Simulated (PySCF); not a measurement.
## Electronic structure of C4H12Cl4O2Si (SMILES CO(C)->[Si](Cl)(Cl)(Cl)(Cl)<-O(C)C) in real space

| atom | x (Å) | y (Å) | z (Å) |
| --- | --- | --- | --- |
| Si | -0.0122 | -0.0670 | 0.0026 |
| O | 0.2264 | -0.1026 | 1.9618 |
| C | -0.4250 | 0.8268 | 2.8287 |
| C | 1.3101 | -0.7910 | 2.5866 |
| H | -1.2885 | 1.2301 | 2.2929 |
| H | 0.2699 | 1.6362 | 3.0959 |
| H | -0.7572 | 0.2841 | 3.7255 |
| H | 2.1277 | -0.0866 | 2.7977 |
| H | 0.9357 | -1.2463 | 3.5148 |
| H | 1.6482 | -1.5696 | 1.8973 |
| O | -0.2561 | -0.0775 | -1.9552 |
| C | 0.3625 | 0.8745 | -2.8200 |
| C | -1.2666 | -0.8512 | -2.6012 |
| H | 1.1473 | 1.3800 | -2.2514 |
| H | -0.3877 | 1.6022 | -3.1632 |
| H | 0.8011 | 0.3354 | -3.6724 |
| H | -2.1094 | -0.2009 | -2.8776 |
| H | -0.8256 | -1.3193 | -3.4933 |
| H | -1.5959 | -1.6208 | -1.8981 |
| Cl | 2.1308 | 0.0173 | -0.2850 |
| Cl | -2.1552 | -0.1345 | 0.2897 |
| Cl | -0.0848 | 2.0980 | 0.0213 |
| Cl | 0.0617 | -2.2277 | -0.0194 |

Geometry: PBE0-D3(BJ)/def2-SVP.

The calculation used wB97X-D/def2-SVPD, SCF density, gas phase (PySCF).

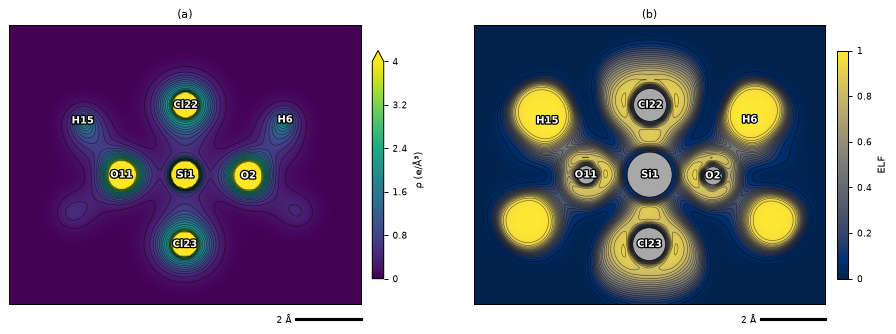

Figure 1. (a) electron density; (b) ELF on the plane of atoms O2, Si1 and Cl22. Grey discs cover the atomic cores in the ELF map.

What do the fields say about this system?

Atoms in the plane: Si, O, H and Cl.
Si–O (1.97 Å): ρ at the midpoint is about 0.54 e/Å³, with its minimum of 0.41 e/Å³ about 0.8 Å from Si; the ELF peaks at about 0.90 in the valence shell of O, 0.6 Å from its nucleus, and is about 0.65 at the midpoint.
Si–Cl (2.16 Å): the density is about 0.75 e/Å³ at the midpoint; the ELF peaks at about 0.90 between the atoms, as expected for a polar covalent bond.
The ELF also peaks beside Cl23, away from the bonds: lone-pair regions.

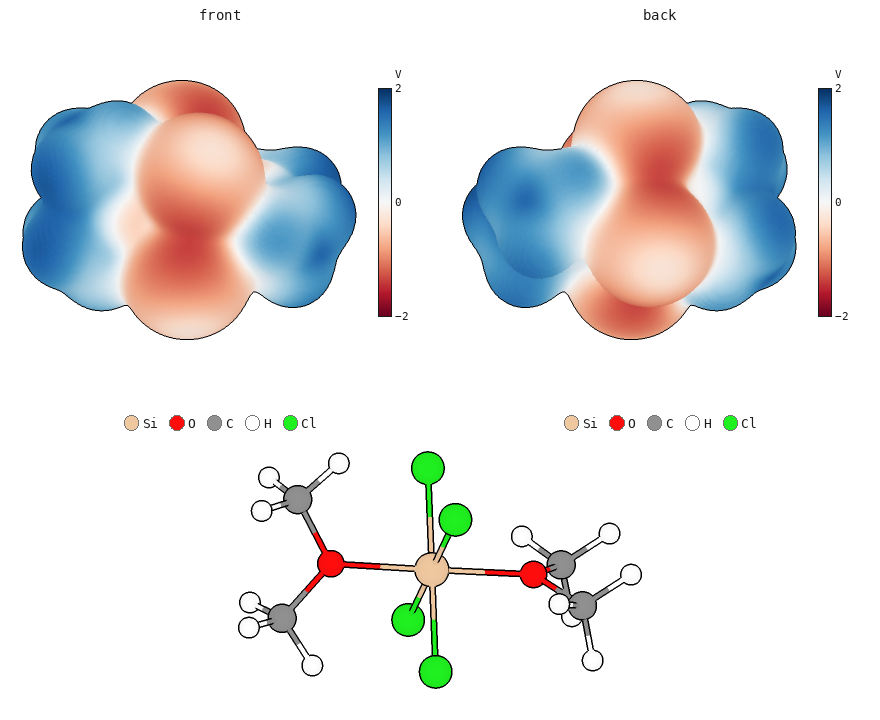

Figure 2. The molecular electrostatic potential painted on the density surface at 0.004 e/bohr³, seen from the front and from behind; the colour scale runs from red (negative) to blue (positive). The bare structure is drawn below in the same view.

Describe the electrostatic potential map.

The most negative region (about −1.4 V) lies over Cl20, Cl21, Cl22 and Cl23, the most positive (about +1.7 V) over H7, H9, H16 and H18.

The TDDFT wB97X-D/def2-SVPD run behind this (23 atoms in its input) took 2.4 min of wall time on 2 threads of Intel Xeon Platinum 8259CL, with a peak memory of 2.4 GiB. The host was shared with other jobs, which can slow a run.
